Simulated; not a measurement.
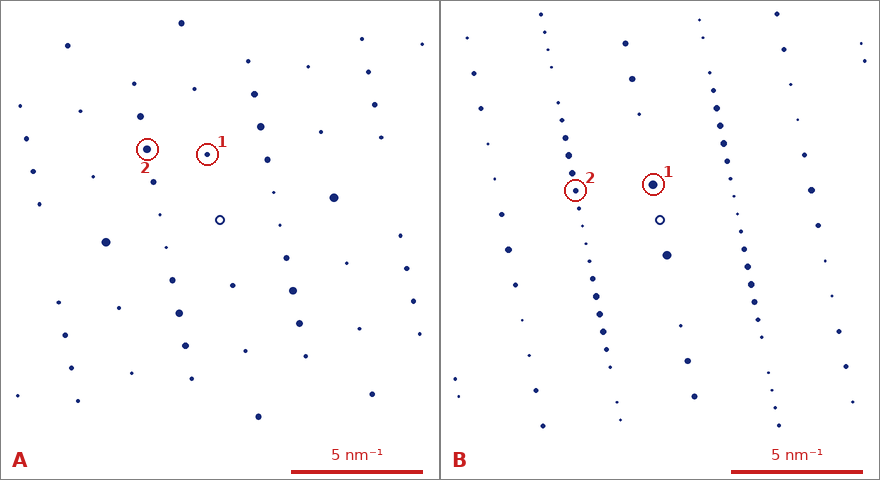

Kinematic electron diffraction patterns (200 kV, B = 0.5 Å², same scale) along [101] of the run's own cell, for the start and the end of one relaxation of YCl2 with DFT PBE, scalar-relativistic, plane waves, PAW. k mesh 12×12×12. The start is a generated model structure, and the relaxation ends in the nearest stationary point of its symmetry, not necessarily the ground state. Spot 1 is -2 -2 2 and spot 2 is -2 -3 2 in both.

Start structure:

```yaml
crystal:
  lattice:
    - [-2.25229, 2.25229, 7.83115]
    - [2.25229, -2.25229, 7.83115]
    - [2.25229, 2.25229, -7.83115]
  atoms:
    - { symbol: Y, position: [0.00000, 0.00000, 0.00000] }
    - { symbol: Y, position: [0.75000, 0.25000, 0.50000] }
    - { symbol: Cl, position: [0.41650, 0.41650, 0.00000] }
    - { symbol: Cl, position: [0.16650, 0.66650, 0.50000] }
    - { symbol: Cl, position: [0.33350, 0.83350, 0.50000] }
    - { symbol: Cl, position: [0.58350, 0.58350, 0.00000] }
```

Which pattern belongs to the start structure, and which to the relaxed one?

Answer. A is the start: its cell gives d(1) = 3.916 Å, d(2) = 2.572 Å and an angle of 34.8°. B is the relaxed structure, with d(1) = 7.278 Å (+85.9 %), d(2) = 2.929 Å (+13.9 %) and 59.8°.

Name reflections whose intensity changes strongly on relaxation.

Answer. 4 4 -4 fades out of sight; 5 6 -5, 6 7 -6 come into sight; 6 6 -6 goes from 26 to 1.2 % of the strongest spot; 2 2 -2 goes from 12 to 100 % of the strongest spot; 2 1 -2 goes from 23 to 2.1 % of the strongest spot.

Summarise the relaxation behind the change.

Answer. The volume changed by +5.2 % to 27.87 Å³ an atom; with the mean shift removed, the atoms moved by up to 0.86 Å relative to the cell; the space group stayed I4_1/amd (No. 141); the free energy fell by 1600 meV an atom. Relaxed cell: a = 14.752 Å, b = 14.752 Å, c = 14.752 Å, α = 166.81°, β = 166.81°, γ = 18.70°.

The PBE cell relaxation behind this (6 atoms in its input) took 14 min (wall time) on one thread of Intel Xeon 6975P-C (Granite Rapids), with a peak memory of 0.86 GiB. The command was `dft run input.yaml --threads 1 --pin off --max-ram 2560MiB --backend cpu --events-out ev --progress --plain --runs-dir out`. The host was shared, so the time is rough. The program was a development build.
